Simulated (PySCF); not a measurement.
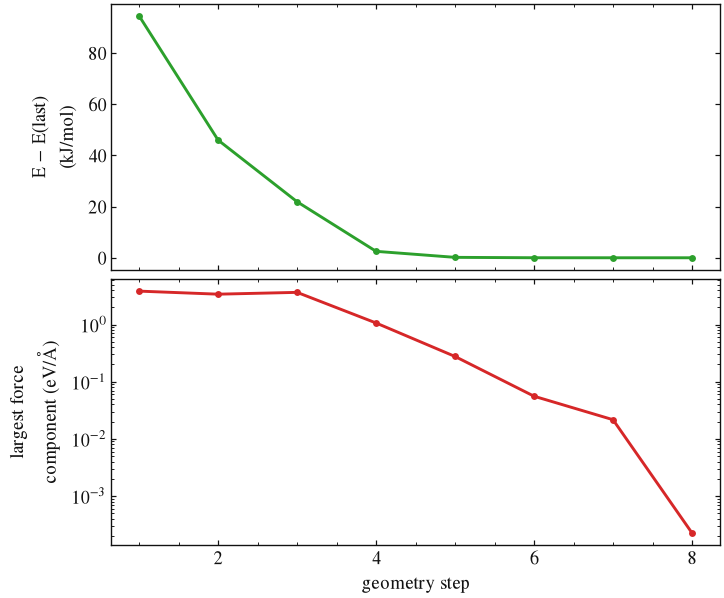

History of a geometry optimisation. The start has point group C2v, which is kept. A held symmetry can leave a saddle point.

System: AcO2- molecule (charge −1).
Method: RKS-based PBE, Ac Stuttgart RSC 1997 with ECP60, O def2-TZVP; non-relativistic Hamiltonian with scalar-relativistic core potentials; density fitting (PySCF).

How did it end, and what did it gain?

The optimisation met its thresholds at geometry 8, counting the start as the first. The energy fell by about 94 kJ/mol from the first step to the last. The largest force component goes from about 3.8 eV/Å at the start to 2.3 × 10⁻⁴ eV/Å at the end.

By which step was nine tenths of the energy gained?

By step 4 of 8.

Run time: the PySCF run behind this (3 atoms in its input) took 46 s (wall time) on 4 threads (processor not recorded).
